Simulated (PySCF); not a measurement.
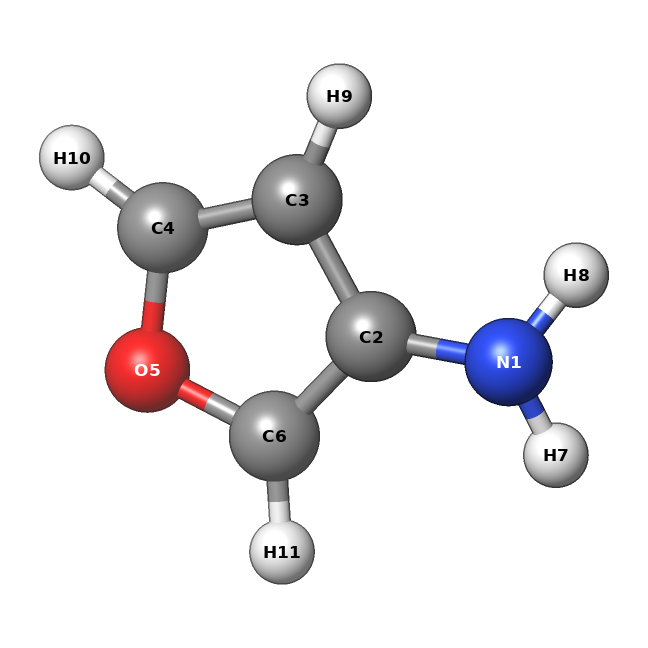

The geometry was computed by an optimisation with GFN2-xTB. No frequency run is at hand to confirm it as a minimum. Level of theory: delta-SCF UKS SCAN, pcX-2 on the ionised atom, pcseg-1 elsewhere, spin-free X2C (PySCF 2.14.0).

Give the core-electron binding energies (to vacuum) of N1 1s, C2 1s, C3 1s, C4 1s, O5 1s, C6 1s.

| atom | level | binding energy (eV) |
| --- | --- | --- |
| N1 | 1s | 405.6 |
| C2 | 1s | 291.3 |
| C3 | 1s | 290.2 |
| C4 | 1s | 291.4 |
| O5 | 1s | 539.7 |
| C6 | 1s | 290.9 |

Time and hardware: the PySCF run behind this (11 atoms in its input) took 34 s on one thread of Intel Xeon Platinum 8375C, with a peak memory of 0.58 GiB. The host was shared with other jobs, which can slow a run.
